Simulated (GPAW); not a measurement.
**1T-PdSTe monolayer: work function by functional and basis**

Aim: the work function of both faces of 1T-PdSTe monolayer, and its spread over functionals and bases. Where a layer proves gapped, the work function hangs on where the smearing puts the Fermi level, and the band edges take its place.

Program: GPAW 26.7.0. Level of theory: GPAW, PAW setups; layer in a repeated cell with vacuum, relaxation of atoms and in-plane cell, in the first sound run; inputs show where later runs differ. Results are calculated unless marked as measured.

### Step 1. Set-up

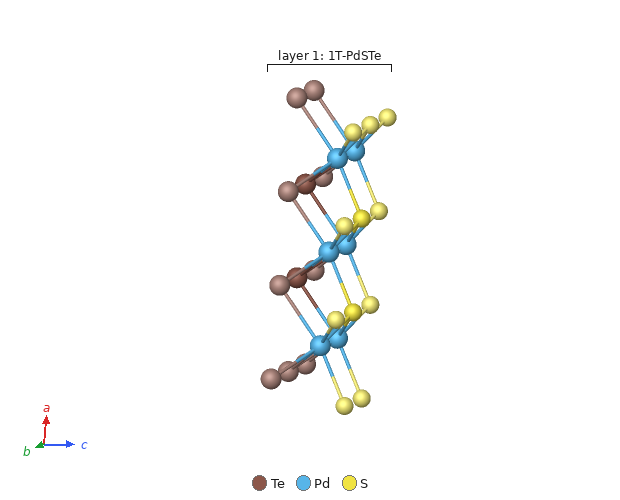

Start, viewed from the side, with the c axis across the page; tellurium brown, palladium blue, sulfur yellow. 2×1×1 cells are drawn. Some periodic images of atoms are drawn too.

The cell holds 3 atoms: 1 Te, 1 Pd and 1 S. Cell: a = 3.790 Å, b = 3.790 Å, c = 20.391 Å, α = 90.0°, β = 90.0°, γ = 120.0°. Vacuum lies along c.

### Step 2. Relaxing the atoms

The atoms are relaxed first, since the surface dipole, and with it the work function, follows the positions of the outer layers.

The input, run.py:

```python
import json
import numpy as np
from ase import Atoms
from ase.filters import FrechetCellFilter
from ase.optimize import BFGS
from gpaw import GPAW, PW

slab = Atoms(
    ['Te', 'Pd', 'S'],
    positions=[
        [1.89500, 1.09408, 9.00000],
        [0.00000, 0.00000, 10.49659],
        [-0.00000, 2.18816, 11.39101]],
    cell=[[3.79, 0.0, 0.0], [-1.895, 3.28224, 0.0], [0.0, 0.0, 20.391]],
    pbc=[True, True, True])

slab.calc = GPAW(mode=PW(600), xc='PBE', kpts={'size': (9, 9, 1), 'gamma': True},
                 occupations={'name': 'fermi-dirac', 'width': 0.05}, nbands='160%',
                 convergence={'density': 1e-05}, maxiter=200,
                 symmetry={'tolerance': 1e-3}, txt='slab.txt')
result = {}
# The in-plane cell is free; stress needs a cell that repeats along all three vectors
path = []
opt = BFGS(FrechetCellFilter(slab, mask=[1, 1, 0, 0, 0, 1]), maxstep=0.2)
opt.attach(lambda: path.append((slab.get_potential_energy(), slab.positions.tolist(), slab.get_forces().tolist())))
result['relaxed'] = bool(opt.run(fmax=0.02, steps=45))
result['path'] = path
result['cell'] = slab.cell.tolist()
print('in-plane lattice', slab.cell.cellpar().round(4)[[0, 1, 5]])
energy = slab.get_potential_energy()
fermi = slab.calc.get_fermi_level()
v = slab.calc.get_electrostatic_potential().mean((0, 1)) - fermi
n = slab.calc.get_pseudo_density().mean((0, 1))
L = slab.cell[2, 2]
z = np.arange(len(v)) * L / len(v)
low, high = slab.positions[:, 2].min(), slab.positions[:, 2].max()
below, above = np.interp([low - 6.8, high + 6.8], z, v)
slopes = [np.interp(x, z, np.gradient(v, z)) for x in (low - 6.8, high + 6.8)]
eps = np.array([[slab.calc.get_eigenvalues(k, s) for k in range(len(slab.calc.get_ibz_k_points()))]
                for s in range(slab.calc.get_number_of_spins())]) - fermi
top, bottom = eps[eps < 0].max(), eps[eps > 0].min()
dipole = slab.get_dipole_moment()[2]
print(f'energy {energy:.4f} eV, Fermi level {fermi:.4f} eV, dipole {dipole:.5f} e A')
print(f'potential 6.8 A off the faces, from the Fermi level: lower {below:.4f} eV, upper {above:.4f} eV')
print(f'slope of the potential there: lower {slopes[0]:.5f}, upper {slopes[1]:.5f} eV/A')
print(f'nearest levels on the mesh: {top:.4f} and {bottom:.4f} eV')
print('magnetic moment', round(slab.get_magnetic_moment(), 3))
result.update(energy=energy, fermi=fermi, dipole=dipole, below=below, above=above, slopes=slopes, edges=[top, bottom],
              z=z.tolist(), v=v.tolist(), n=n.tolist(), positions=slab.positions.tolist(),
              forces=slab.get_forces(apply_constraint=False).tolist(), moments=slab.get_magnetic_moments().tolist())
json.dump(result, open('result.json', 'w'))
```

The run is started by

```sh
> OMP_NUM_THREADS=1 OPENBLAS_NUM_THREADS=1 python run.py
```

The program printed:

```text
Step          Energy          fmax
BFGS:    0      -11.335686        2.018243
BFGS:    1      -11.455077        1.572839
BFGS:    2      -11.618222        0.169064
BFGS:    3      -11.619301        0.153039
BFGS:    4      -11.624905        0.182707
BFGS:    5      -11.628252        0.156419
BFGS:    6      -11.629882        0.080506
BFGS:    7      -11.630078        0.030719
BFGS:    8      -11.630123        0.015562
in-plane lattice [  3.8002   3.8002 120.    ]
energy -11.6298 eV, Fermi level -2.0804 eV, dipole -0.13465 e A
potential 6.8 A off the faces, from the Fermi level: lower 4.9837 eV, upper 5.3816 eV
slope of the potential there: lower -0.09526, upper -0.09537 eV/A
nearest levels on the mesh: -0.2409 and 0.2159 eV
magnetic moment 0.0
```

The job ended after 8.9 min (1 thread of Arm Neoverse V2, shared host; peak memory 0.46 GiB).

This step gave:

```
dipole along the normal                    : -0.1347 e·Å
levels nearest the Fermi level on the mesh : -0.2409, 0.2159 eV from the Fermi level
```

Table of electrostatic potential energy of an electron (without an applied field's), less the Fermi level, planar mean by z:

```csv
z (Å),"electrostatic potential energy of an electron (without an applied field's), less the Fermi level, planar mean (eV)"
0,5.19
2,5.00
4,4.81
6,4.60
8,0.295
10,-8.51
12,-2.66
14,5.77
16,5.61
18,5.42
20,5.23
```

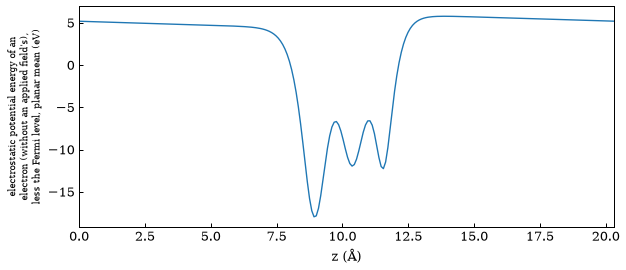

Electrostatic potential energy of an electron (without an applied field's), less the Fermi level, planar mean against z.

Table of pseudo valence density, planar mean by z:

```csv
z (Å),"pseudo valence density, planar mean (e/Å³)"
4,4.0e-6
6,7.7e-4
8,0.148
10,0.802
12,0.277
14,0.00109
16,4.0e-6
```

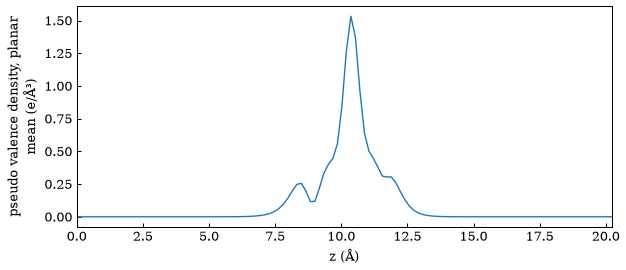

Pseudo valence density, planar mean, plotted against z.

The relaxation lowered the energy of the cell by 0.299 eV (energies extrapolated to zero smearing; the optimiser's log prints free energies). The largest force left on a free atom is 0.016 eV/Å.

### Step 3. Plane waves, PBE

The work function is the vacuum plateau of the electrostatic potential less the Fermi level; a dipole layer lets the two faces have plateaus of their own.

This step: GPAW, PAW setups; slab in vacuum (GPAW 26.7.0).

The cell differs from the one that the last finished run ended in (c 20.391 → 20.617 Å).

run.py: that of step 2 with these lines changed.

```diff
@@ -3,4 +3,2 @@
 from ase import Atoms
-from ase.filters import FrechetCellFilter
-from ase.optimize import BFGS
 from gpaw import GPAW, PW
@@ -10,21 +8,14 @@
     positions=[
-        [1.89500, 1.09408, 9.00000],
-        [0.00000, 0.00000, 10.49659],
-        [-0.00000, 2.18816, 11.39101]],
-    cell=[[3.79, 0.0, 0.0], [-1.895, 3.28224, 0.0], [0.0, 0.0, 20.391]],
-    pbc=[True, True, True])
+        [1.90011, 1.09703, 9.00000],
+        [0.00000, -0.00000, 10.44199],
+        [-0.00000, 2.19406, 11.61726]],
+    cell=[[3.80021, 0.0, 0.0], [-1.90011, 3.29109, 0.0], [0.0, 0.0, 20.6173]],
+    pbc=[True, True, False])
 
-slab.calc = GPAW(mode=PW(600), xc='PBE', kpts={'size': (9, 9, 1), 'gamma': True},
+slab.calc = GPAW(mode=PW(400), xc='PBE', kpts={'size': (9, 9, 1), 'gamma': True},
                  occupations={'name': 'fermi-dirac', 'width': 0.05}, nbands='160%',
                  convergence={'density': 1e-05}, maxiter=200,
+                 poissonsolver={'dipolelayer': 'xy'},
                  symmetry={'tolerance': 1e-3}, txt='slab.txt')
 result = {}
-# The in-plane cell is free; stress needs a cell that repeats along all three vectors
-path = []
-opt = BFGS(FrechetCellFilter(slab, mask=[1, 1, 0, 0, 0, 1]), maxstep=0.2)
-opt.attach(lambda: path.append((slab.get_potential_energy(), slab.positions.tolist(), slab.get_forces().tolist())))
-result['relaxed'] = bool(opt.run(fmax=0.02, steps=45))
-result['path'] = path
-result['cell'] = slab.cell.tolist()
-print('in-plane lattice', slab.cell.cellpar().round(4)[[0, 1, 5]])
 energy = slab.get_potential_energy()
```

The program printed:

```text
energy -11.5620 eV, Fermi level -2.1286 eV, dipole -0.10188 e A
potential 6.8 A off the faces, from the Fermi level: lower 4.4684 eV, upper 5.9365 eV
slope of the potential there: lower 0.00005, upper -0.00007 eV/A
nearest levels on the mesh: -0.2405 and 0.2142 eV
magnetic moment 0.0
```

Wall time 35 s (1 thread); peak memory 0.21 GiB.

Numbers from this step:

```
dipole along the normal                    : -0.1019 e·Å
levels nearest the Fermi level on the mesh : -0.2405, 0.2142 eV from the Fermi level
upper work function                        : 5.936 eV
lower work function                        : 4.468 eV
upper ionisation energy                    : 6.177 eV
```

The electrostatic potential energy of an electron (without an applied field's), less the Fermi level, planar mean by z:

```csv
z (Å),"electrostatic potential energy of an electron (without an applied field's), less the Fermi level, planar mean (eV)"
0,5.20
2,4.47
4,4.47
6,4.45
8,0.839
10,-7.85
12,-4.03
14,5.91
16,5.94
18,5.94
20,5.94
```

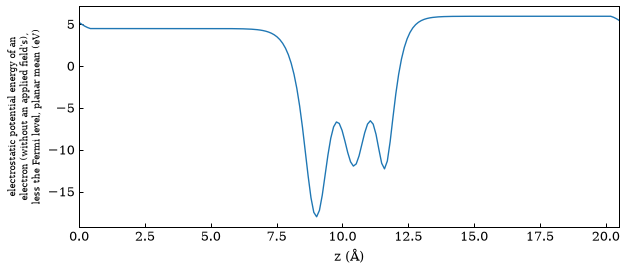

Electrostatic potential energy of an electron (without an applied field's), less the Fermi level, planar mean against z.

The pseudo valence density, planar mean by z:

```csv
z (Å),"pseudo valence density, planar mean (e/Å³)"
4,4.3e-6
6,6.8e-4
8,0.132
10,0.720
12,0.292
14,0.00125
16,4.0e-6
```

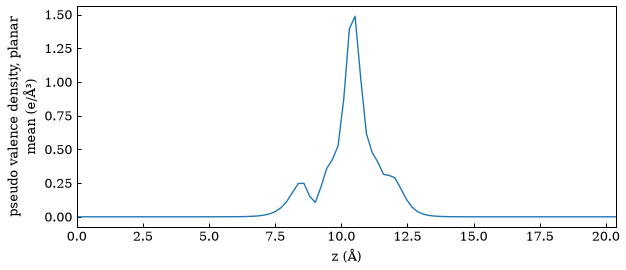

Pseudo valence density, planar mean, plotted against z.

The layer is gapped, so the Fermi level lies somewhere inside the gap, set by smearing and numerics, and these work functions are no property of the material; the band edges below the vacuum level are. The potential is flat to 7.5e-5 eV/Å where it is read, so the vacuum is wide enough.

### Step 4. Self-consistent run: xc = "revPBE"

The same geometry under revPBE, to see how far the functional moves the levels against the vacuum.

run.py: that of step 3 with these lines changed.

```diff
@@ -14,3 +14,3 @@
 
-slab.calc = GPAW(mode=PW(400), xc='PBE', kpts={'size': (9, 9, 1), 'gamma': True},
+slab.calc = GPAW(mode=PW(400), xc='revPBE', kpts={'size': (9, 9, 1), 'gamma': True},
                  occupations={'name': 'fermi-dirac', 'width': 0.05}, nbands='160%',
```

The program printed:

```text
energy -10.5132 eV, Fermi level -2.0401 eV, dipole -0.10293 e A
potential 6.8 A off the faces, from the Fermi level: lower 4.3656 eV, upper 5.8489 eV
slope of the potential there: lower 0.00005, upper -0.00007 eV/A
nearest levels on the mesh: -0.2472 and 0.2178 eV
magnetic moment 0.0
```

Elapsed: 34 s, on 1 thread; peak memory 0.21 GiB.

Numbers from this step:

```
dipole along the normal                    : -0.1029 e·Å
levels nearest the Fermi level on the mesh : -0.2472, 0.2178 eV from the Fermi level
upper work function                        : 5.849 eV
lower work function                        : 4.366 eV
upper ionisation energy                    : 6.096 eV
```

The electrostatic potential energy of an electron (without an applied field's), less the Fermi level, planar mean by z:

```csv
z (Å),"electrostatic potential energy of an electron (without an applied field's), less the Fermi level, planar mean (eV)"
0,5.11
2,4.37
4,4.37
6,4.35
8,0.759
10,-7.92
12,-4.10
14,5.82
16,5.85
18,5.85
20,5.85
```

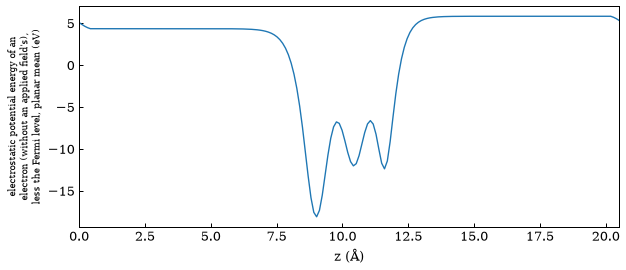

Electrostatic potential energy of an electron (without an applied field's), less the Fermi level, planar mean, plotted against z.

Table of pseudo valence density, planar mean by z:

```csv
z (Å),"pseudo valence density, planar mean (e/Å³)"
5,5.5e-5
6,6.7e-4
7,0.0101
8,0.132
9,0.111
10,0.720
11,0.586
12,0.292
13,0.0280
14,0.00124
15,6.8e-5
```

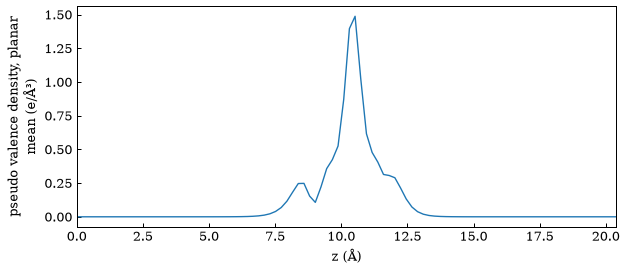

Pseudo valence density, planar mean against z.

Force by atom:

```csv
atom,x (eV/Å),y (eV/Å),z (eV/Å),size
Te1,0.000,0.000,-0.152,0.152
Pd2,0.000,0.000,0.001,0.001
S3,0.000,0.000,0.150,0.150
```

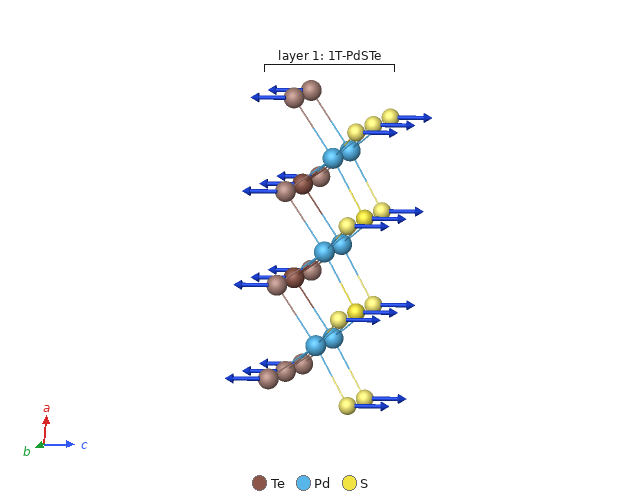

Force as arrows, the longest 0.152 eV/Å. 2×1×1 cells are drawn. Some periodic images of atoms are drawn too.

The highest filled level lies 0.247 eV under the Fermi level, so the ionisation energy from the upper face is 5.849 + 0.247 = 6.096 eV, against 6.177 eV in the base run.

### Step 5. Self-consistent run: xc = "LDA"

The same geometry under LDA, to see how far the functional moves the levels against the vacuum.

run.py: that of step 4 with these lines changed.

```diff
@@ -14,3 +14,3 @@
 
-slab.calc = GPAW(mode=PW(400), xc='revPBE', kpts={'size': (9, 9, 1), 'gamma': True},
+slab.calc = GPAW(mode=PW(400), xc='LDA', kpts={'size': (9, 9, 1), 'gamma': True},
                  occupations={'name': 'fermi-dirac', 'width': 0.05}, nbands='160%',
```

The program printed:

```text
energy -14.0244 eV, Fermi level -2.3717 eV, dipole -0.09855 e A
potential 6.8 A off the faces, from the Fermi level: lower 4.7239 eV, upper 6.1438 eV
slope of the potential there: lower 0.00006, upper -0.00008 eV/A
nearest levels on the mesh: -0.2328 and 0.2097 eV
magnetic moment 0.0
```

Elapsed: 34 s, on 1 thread; peak memory 0.2 GiB.

This step gave:

```
dipole along the normal                    : -0.09855 e·Å
levels nearest the Fermi level on the mesh : -0.2328, 0.2097 eV from the Fermi level
upper work function                        : 6.144 eV
lower work function                        : 4.724 eV
upper ionisation energy                    : 6.377 eV
```

The highest filled level lies 0.233 eV under the Fermi level, so the ionisation energy from the upper face is 6.144 + 0.233 = 6.377 eV, against 6.177 eV in the base run.

### Step 6. Self-consistent run: xc = "RPBE"

The same geometry under RPBE, to see how far the functional moves the levels against the vacuum.

run.py: that of step 5 with these lines changed.

```diff
@@ -14,3 +14,3 @@
 
-slab.calc = GPAW(mode=PW(400), xc='LDA', kpts={'size': (9, 9, 1), 'gamma': True},
+slab.calc = GPAW(mode=PW(400), xc='RPBE', kpts={'size': (9, 9, 1), 'gamma': True},
                  occupations={'name': 'fermi-dirac', 'width': 0.05}, nbands='160%',
```

The program printed:

```text
energy -10.3370 eV, Fermi level -2.0359 eV, dipole -0.10355 e A
potential 6.8 A off the faces, from the Fermi level: lower 4.3648 eV, upper 5.8571 eV
slope of the potential there: lower 0.00005, upper -0.00007 eV/A
nearest levels on the mesh: -0.2482 and 0.2199 eV
magnetic moment 0.0
```

The job ended after 34 s (1 thread; peak memory 0.21 GiB).

Numbers from this step:

```
dipole along the normal                    : -0.1036 e·Å
levels nearest the Fermi level on the mesh : -0.2482, 0.2199 eV from the Fermi level
upper work function                        : 5.857 eV
lower work function                        : 4.365 eV
upper ionisation energy                    : 6.105 eV
```

The highest filled level lies 0.248 eV under the Fermi level, so the ionisation energy from the upper face is 5.857 + 0.248 = 6.105 eV, against 6.177 eV in the base run.

### Step 7. Self-consistent run: xc = "vdW-DF2"

The same geometry under vdW-DF2, to see how far the functional moves the levels against the vacuum (the van der Waals functionals take revPBE setups).

run.py: that of step 6 with these lines changed.

```diff
@@ -14,3 +14,3 @@
 
-slab.calc = GPAW(mode=PW(400), xc='RPBE', kpts={'size': (9, 9, 1), 'gamma': True},
+slab.calc = GPAW(mode=PW(400), xc='vdW-DF2', kpts={'size': (9, 9, 1), 'gamma': True},
                  occupations={'name': 'fermi-dirac', 'width': 0.05}, nbands='160%',
```

The program printed:

```text
energy -232.0045 eV, Fermi level -2.4096 eV, dipole -0.10599 e A
potential 6.8 A off the faces, from the Fermi level: lower 4.8266 eV, upper 6.3542 eV
slope of the potential there: lower 0.00002, upper -0.00007 eV/A
nearest levels on the mesh: -0.2259 and 0.2176 eV
magnetic moment 0.0
```

Elapsed: 43 s, on 1 thread; peak memory 0.37 GiB.

This step gave:

```
dipole along the normal                    : -0.1060 e·Å
levels nearest the Fermi level on the mesh : -0.2259, 0.2176 eV from the Fermi level
upper work function                        : 6.354 eV
lower work function                        : 4.827 eV
upper ionisation energy                    : 6.580 eV
```

Electrostatic potential energy of an electron (without an applied field's), less the Fermi level, planar mean against z:

```csv
z (Å),"electrostatic potential energy of an electron (without an applied field's), less the Fermi level, planar mean (eV)"
0,5.59
1,4.83
2,4.83
3,4.83
4,4.83
5,4.82
6,4.80
7,4.51
8,0.922
9,-18.0
10,-8.05
11,-6.80
12,-3.88
13,5.77
14,6.32
15,6.35
16,6.35
17,6.35
18,6.35
19,6.35
20,6.35
```

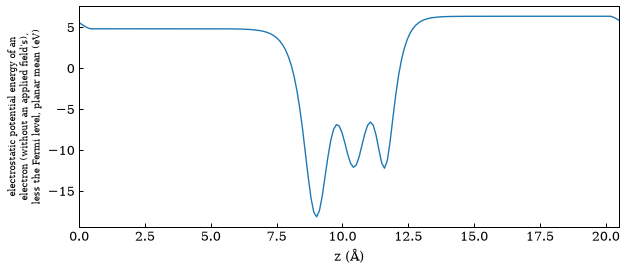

Electrostatic potential energy of an electron (without an applied field's), less the Fermi level, planar mean, plotted against z.

The highest filled level lies 0.226 eV under the Fermi level, so the ionisation energy from the upper face is 6.354 + 0.226 = 6.580 eV, against 6.177 eV in the base run.

### Step 8. OptPBE vdW: xc = "optPBE-vdW"

The same geometry under optPBE-vdW, to see how far the functional moves the levels against the vacuum (the van der Waals functionals take revPBE setups).

run.py: that of step 7 with these lines changed.

```diff
@@ -14,3 +14,3 @@
 
-slab.calc = GPAW(mode=PW(400), xc='vdW-DF2', kpts={'size': (9, 9, 1), 'gamma': True},
+slab.calc = GPAW(mode=PW(400), xc='optPBE-vdW', kpts={'size': (9, 9, 1), 'gamma': True},
                  occupations={'name': 'fermi-dirac', 'width': 0.05}, nbands='160%',
```

The program printed:

```text
energy -46.4896 eV, Fermi level -2.3099 eV, dipole -0.10324 e A
potential 6.8 A off the faces, from the Fermi level: lower 4.6910 eV, upper 6.1788 eV
slope of the potential there: lower 0.00005, upper -0.00007 eV/A
nearest levels on the mesh: -0.2298 and 0.2139 eV
magnetic moment 0.0
```

The job ended after 48 s (1 thread; peak memory 0.37 GiB).

Numbers from this step:

| Property | Result |
| --- | --- |
| dipole along the normal | -0.1032 e·Å |
| levels nearest the Fermi level on the mesh | -0.2298, 0.2139 eV from the Fermi level |
| upper work function | 6.179 eV |
| lower work function | 4.691 eV |
| upper ionisation energy | 6.409 eV |

The electrostatic potential energy of an electron (without an applied field's), less the Fermi level, planar mean by z:

```csv
z (Å),"electrostatic potential energy of an electron (without an applied field's), less the Fermi level, planar mean (eV)"
0,5.43
1,4.69
2,4.69
3,4.69
4,4.69
5,4.69
6,4.67
7,4.40
8,0.924
9,-17.9
10,-7.85
11,-6.73
12,-3.95
13,5.62
14,6.15
15,6.18
16,6.18
17,6.18
18,6.18
19,6.18
20,6.18
```

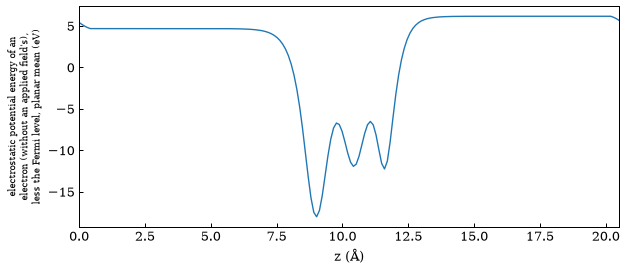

Electrostatic potential energy of an electron (without an applied field's), less the Fermi level, planar mean, plotted against z.

The highest filled level lies 0.230 eV under the Fermi level, so the ionisation energy from the upper face is 6.179 + 0.230 = 6.409 eV, against 6.177 eV in the base run.

[end of part 1 of 2]

[Logs are printed without paths, hosts, clocks, repeated set-up lines and the standing remarks that a program may print on its own settings, such as how far it seeks lower states.]

[Hosts, paths, dates, database ids (printed as entryN), source tags and the programs' standing remarks are cut or masked in the printed files.]
